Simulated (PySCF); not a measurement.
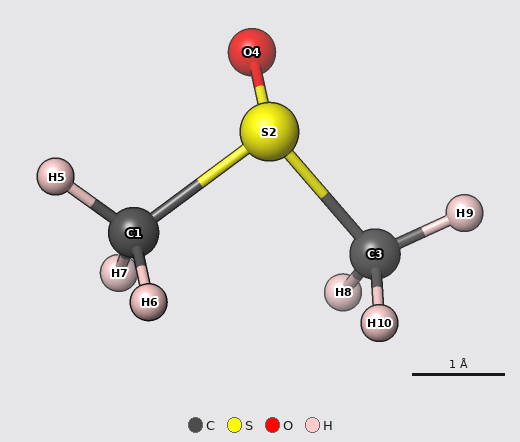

**Figure 1.** The structure as given in the input (ball-and-stick view, seen at a tilt; atoms are numbered from 1 in the order of the input).

**Excited-state calculation of C2H6OS**

The run: excited-state calculation of C2H6OS (dimethyl sulfoxide). Method and program: TDA KT3/IGLO-III, vertical, IEF-PCM dichloromethane (non-equilibrium linear response), core orbitals frozen in the response (PySCF 2.14.0).

The geometry comes from this level: GFN2-xTB. It belongs to a series of runs on one base structure; here: solvent dichloromethane; KT3/IGLO-III; 6 states, TDA; conv 1e-06.

### Input
```
{"job": {"kind": "uv", "xc": "KT3", "basis": "IGLO-III", "solvent": "dichloromethane", "nstates": 6, "ntriplets": 0, "tda": true, "scf": {"conv": 1e-06}}, "charge": 0, "multiplicity": 1}
C     -1.285575     0.155729    -0.469900
S     -0.078628    -1.060551     0.231177
C      1.372094     0.082960     0.105695
O     -0.391040    -1.160015     1.655412
H     -2.267471    -0.305923    -0.448035
H     -1.000598     0.376065    -1.492152
H     -1.290915     1.053050     0.138818
H      1.175437     0.982909     0.677607
H      2.233827    -0.431160     0.518891
H      1.541753     0.311591    -0.940042
```

The first line tells a small driver script what to run in PySCF; the rest is the geometry in Å.

Launch command:
```bash
OMP_NUM_THREADS=1 python <driver script> task.json out
```

### Log
```
final grid: 77608 points
cycle   1  E = -558.2078800095  dE =  4.667e-01  |g| = 1.040e+00  |ddm| = 2.273e+00
cycle   2  E = -556.6709778847  dE =  1.537e+00  |g| = 2.692e+00  |ddm| = 5.331e+00
cycle   3  E = -558.3663919917  dE = -1.695e+00  |g| = 4.274e-01  |ddm| = 5.074e+00
cycle   4  E = -558.4037673564  dE = -3.738e-02  |g| = 2.054e-01  |ddm| = 4.178e-01
cycle   5  E = -558.4138210571  dE = -1.005e-02  |g| = 3.450e-02  |ddm| = 1.498e-01
cycle   6  E = -558.4140439356  dE = -2.229e-04  |g| = 1.085e-02  |ddm| = 5.332e-02
cycle   7  E = -558.4140712568  dE = -2.732e-05  |g| = 3.294e-03  |ddm| = 1.582e-02
cycle   8  E = -558.4140737241  dE = -2.467e-06  |g| = 4.552e-04  |ddm| = 3.012e-03
cycle   9  E = -558.4140737742  dE = -5.012e-08  |g| = 7.682e-05  |ddm| = 3.904e-04
converged SCF energy = -558.4140737742

Static polarisability (au): isotropic 66.756, principal 54.894 71.483 73.892

Singlet excitations
state   eV       nm        f      main configurations
  1   5.7769    214.6   0.08682   H->L 0.95
  2   5.8694    211.2   0.00364   H->L+2 0.71, H->L+1 0.29
  3   5.9386    208.8   0.03047   H->L+1 0.65, H->L+2 0.27
  4   6.6618    186.1   0.01691   H->L+3 0.90, H-1->L 0.08
  5   6.7945    182.5   0.00993   H-1->L+1 0.96
  6   6.9054    179.5   0.02936   H-1->L+2 0.97
```

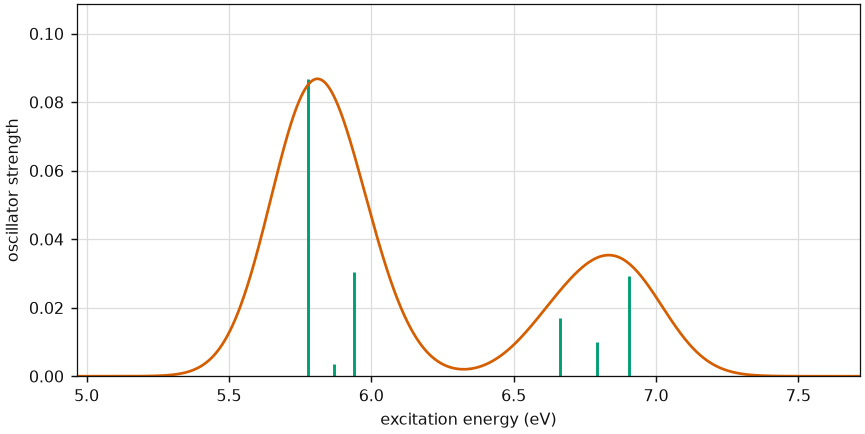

**Figure 2.** Computed excitations as sticks (degenerate states added up, dark ones marked on the axis), with a Gaussian envelope of 0.35 eV full width at half maximum, scaled to the tallest. Of the 6 states the lowest lies at 5.78 eV (f = 0.087); the strongest line is at 5.78 eV, or 215 nm (f = 0.087).

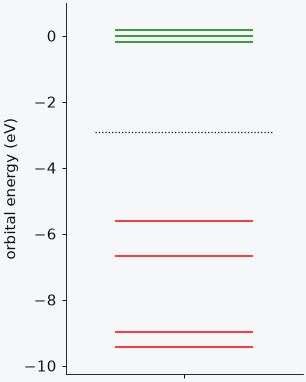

**Figure 3.** Orbital energies near the frontier; the dotted line parts filled from empty levels, and levels within 0.02 eV of each other stand side by side. Highest filled −5.62 eV, lowest empty −0.19 eV, 5.43 eV apart.

### Results in brief

```tsv
quantity	value
outcome	converged
total energy	−558.414074 hartree
HOMO	−5.62 eV
LUMO	−0.19 eV
dipole moment	4.58 D
mean polarisability	66.76 a.u.
lowest excitation	5.78 eV
hardware	1 CPU thread, shared host
wall time	8.6 s
peak memory	0.74 GiB
```

### Notes

Settings chosen away from the usual ones: solvent dichloromethane; KT3/IGLO-III; 6 states, TDA; conv 1e-06.

Hardware used: one thread of Arm Neoverse V2. The machine was shared with other jobs.
